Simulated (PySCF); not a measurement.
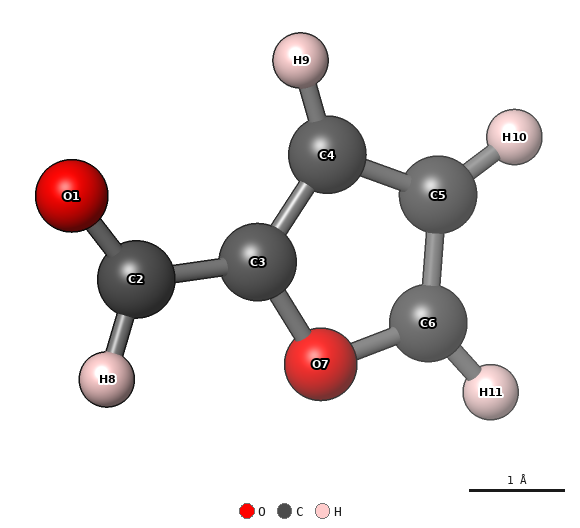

This is the input geometry for a relaxation of C$_{5}$H$_{4}$O$_{2}$. Style: ball-and-stick. Shown at a tilt.

The start comes from GFN2-xTB.

Theory: PySCF, PBE0-D3(BJ)/def2-SVP geometry optimisation, gas phase.

```xyz
11

O    -2.7197    0.9626    0.3111
C    -2.0534   -0.0222    0.1071
C    -0.6091   -0.0468    0.0217
C     0.3268    0.9600    0.1428
C     1.5822    0.3526   -0.0289
C     1.3281   -0.9746   -0.2427
O     0.0208   -1.2245   -0.2145
H    -2.5106   -1.0202   -0.0343
H     0.1145    1.9923    0.3310
H     2.5409    0.8276    0.0012
H     1.9848   -1.8042   -0.4205
```

Q: Where does the relaxation end?

A: The largest move after the best rigid fit is that of H10, 0.031 Å. Largest moves by element: H 0.031 Å, C 0.017 Å, O 0.013 Å. Some distances before and after: C4–H9 1.070 → 1.088 Å, C4–C5 1.405 → 1.420 Å, C2–H8 1.107 → 1.119 Å, C2–C3 1.447 → 1.456 Å. Over 5 geometry steps the energy falls by 0.033 eV. Largest force component: 0.63 eV/Å at the start, 0.013 eV/Å at the end.

Step by step:

```json
{"step": "0", "E − E(0), eV": "0.0000", "largest force component, eV/Å": "0.6269"}
{"step": "1", "E − E(0), eV": "-0.0319", "largest force component, eV/Å": "0.1660"}
{"step": "2", "E − E(0), eV": "-0.0318", "largest force component, eV/Å": "0.1100"}
{"step": "3", "E − E(0), eV": "-0.0324", "largest force component, eV/Å": "0.0512"}
{"step": "4", "E − E(0), eV": "-0.0325", "largest force component, eV/Å": "0.0439"}
{"step": "5", "E − E(0), eV": "-0.0325", "largest force component, eV/Å": "0.0134"}
```

Final geometry:

```xyz
11

O    -2.7202    0.9578    0.3096
C    -2.0602   -0.0325    0.1059
C    -0.6059   -0.0313    0.0269
C     0.3253    0.9709    0.1461
C     1.5919    0.3546   -0.0301
C     1.3330   -0.9740   -0.2422
O     0.0173   -1.2130   -0.2091
H    -2.5223   -1.0410   -0.0412
H     0.1001    2.0175    0.3375
H     2.5717    0.8262   -0.0044
H     1.9749   -1.8326   -0.4250
```

The PBE0-D3(BJ)/def2-SVP geometry optimisation behind this (11 atoms in its input) took 24 s (wall time) on one thread (processor not recorded).
